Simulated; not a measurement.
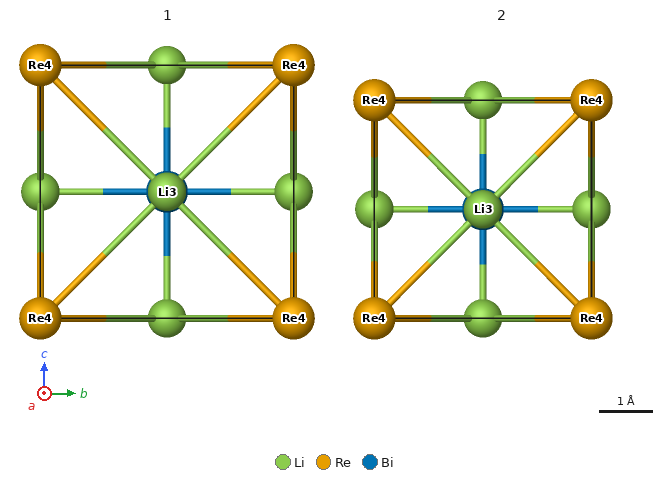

Two geometries of solid Li$_{3}$ReBi (built on the BaTiO3 type) (coarse preliminary run), drawn at one scale. One is the start of a relaxation, the other its converged end. A ball-and-stick model of the cell of the calculation, seen along the a axis.

All numbers below come from an electronic-structure code, DFT PBE, scalar-relativistic, plane waves, PAW. Settings: plane-wave cutoff 420 eV; k-point mesh 4 × 4 × 4; occupations gaussian; smearing width 0.1 eV; no spin polarisation; cell and atoms relaxed; force threshold 0.04 eV/Å; at most 70 steps.

**Which geometry has the lower energy?**

Structure 1 is the relaxed one. Case: BaTiO3 type (P4/mmm, No. 123). The atoms keep their places relative to the cell (all moves are under 0.005 Å). Cell: a = b 4.118 → 4.802 Å (+16.6 %), c 4.137 → 4.803 Å (+16.1 %). Volume +57.9 %. Some distances before and after: Bi–Re 3.572 → 4.159 Å, Li–Re 2.912 → 3.396 Å, Bi–Li 2.059 → 2.401 Å. Within 0.06 Å the space group is Pm-3m at the start and Pm-3m at the end; at a tighter tolerance it can be lower. After 4 accepted moves (6 points after the start) the energy has fallen by 501 meV per atom. All forces vanish by symmetry, so only the cell relaxes. The pressure goes from 29.43 to 0.38 GPa. At 2 points the geometry stayed and the basis and grid were re-selected for the new cell (energy shift of 14.1 meV per atom at most each time).

Limits of the set-up: the k-point mesh may be coarse for a cell with partly filled bands.

Run time: the PBE cell relaxation behind this (5 atoms in its input) needed 19 s on one thread of Arm Neoverse V2, with a peak memory of 0.39 GiB. The command was `dft run input.yaml --threads 1 --pin off --max-ram 2560MiB --backend cpu --events-out ev --progress --plain --runs-dir out`. The host was shared, so the time is rough. The program was a development build.
